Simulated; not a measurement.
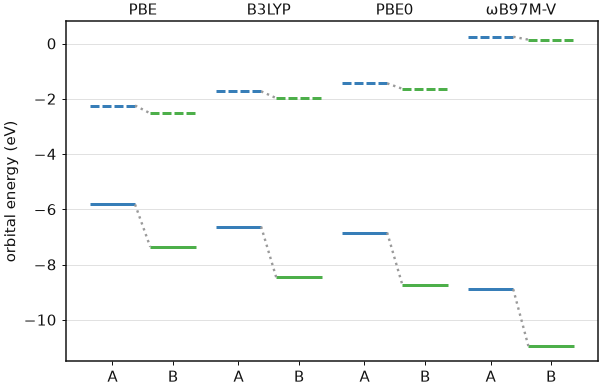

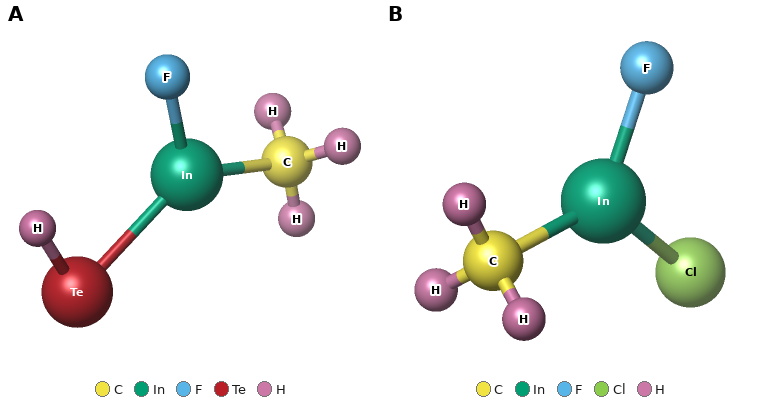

One change: A, CH₄FInTe (SMILES [CH3][In]([F])[TeH]), becomes B, CH₃ClFIn (SMILES [CH3][In]([F])[Cl]). TeH on In is replaced by Cl. HOMO (solid) and LUMO (dashed) computed in def2-TZVPP at PBE0-D4/def2-TZVP geometries, both minima by their frequencies, gas phase. Empty levels above zero depend strongly on the basis.

### What does the change do to HOMO and LUMO?

PBE: the HOMO falls by 1.53 eV, the LUMO falls by 0.28 eV, and the separation goes from 3.58 to 4.83 eV. B3LYP: the HOMO falls by 1.84 eV, the LUMO falls by 0.25 eV, and the separation goes from 4.90 to 6.49 eV. PBE0: the HOMO falls by 1.89 eV, the LUMO falls by 0.20 eV, and the separation goes from 5.40 to 7.09 eV. ωB97M-V: the HOMO falls by 2.06 eV, the LUMO falls by 0.10 eV, and the separation goes from 9.14 to 11.09 eV.

### Do the functionals agree on the effect?

They agree on the direction for both levels; the HOMO shift lies between −2.06 and −1.53 eV and the LUMO shift between −0.28 and −0.10 eV, while the separations themselves differ by up to 6.3 eV between functionals.

Caveats: core potentials past krypton; spin-orbit coupling is left out, and with In and Te it can shift these values.
